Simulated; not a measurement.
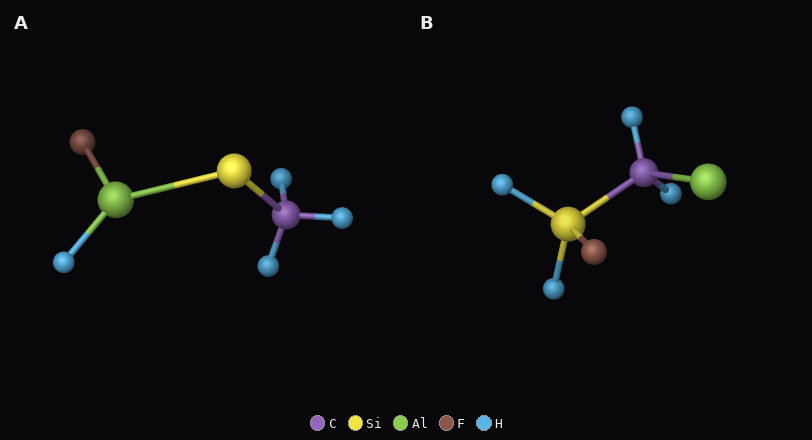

2 stationary structures of one formula. Geometries: PBE-D4/def2-SVP. Electronic energies: PBE-D4/def2-SVP, without zero-point energy. No frequency run is at hand to confirm each as a minimum. Each is one conformer, not always the lowest.

Which is lowest in energy, and by how much?

B is lowest; A lies 19.2 kcal/mol above it (C1).

Of two timed runs behind this (inputs of 8 atoms), the shorter needed 11 s of wall time and the longer 66 s, on 2 threads of AMD EPYC 7B13 or AMD EPYC 9R45. The hosts were shared with other jobs. The program was a development build.
